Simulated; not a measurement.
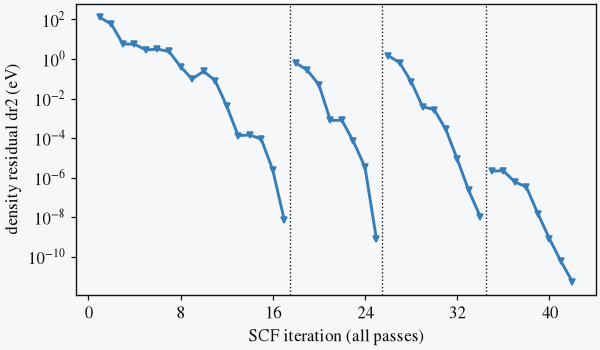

The plot shows the SCF iterations of a calculation: density residual dr2. Each stretch between dotted lines is the SCF of one geometry step of a relaxation. The starting density is a sum of atomic densities corrected by a trained network. Pass 4 re-solves the same geometry on a plane-wave basis chosen afresh for the new cell.

RbHg (2 atoms in the cell, total charge +4), run with an electronic-structure code.

```
crystal:
  lattice:
    - [0.0, 4.1181421927, 4.1181421927]
    - [4.1181421927, 0.0, 4.1181421927]
    - [4.1181421927, 4.1181421927, 0.0]
  atoms:
    - { symbol: Rb, position: [0.25, 0.25, 0.25] }
    - { symbol: Hg, position: [0.0, 0.0, 0.0] }
basis:
  ecutwfc: 420
kpoints:
  mp_grid: { grid: [12, 12, 12] }
hamiltonian:
  xc: pbe
scf:
  occupations: { method: gaussian, width: 0.1 }
  max_iter: 50
output:
  forces: true
  eigenvalues: true
  stress: true
relax:
  adjacent_minimum: "off"
  f_tol: 0.01
  max_steps: 80
  cell: { stress_tol: 0.05 }
total_charge: 4
```

Command:
```bash
dft run input.yaml --threads 1 --pin off --max-ram 2560MiB --backend cpu --events-out ev --progress --plain --runs-dir out
```

**Was self-consistency reached?**

Converged, in 42 iterations in all. There are 4 passes, of 17, 8, 9 and 8 iterations. In pass 1 (steps counted along the axis), the residual comes down, with one marked jump up, by a factor of about 2, at step 10. The relaxation met its thresholds.

**Is anything amiss with this input?**

The input holds a fault (a charge that the system can't hold). The SCF closed all the same, which doesn't make the results meaningful for the real system.

The run behind this (2 atoms in its input) took 2.6 min (wall time) on one thread of Arm Neoverse N1, with a peak memory of 0.51 GiB. The host was shared, and the program was a development build.
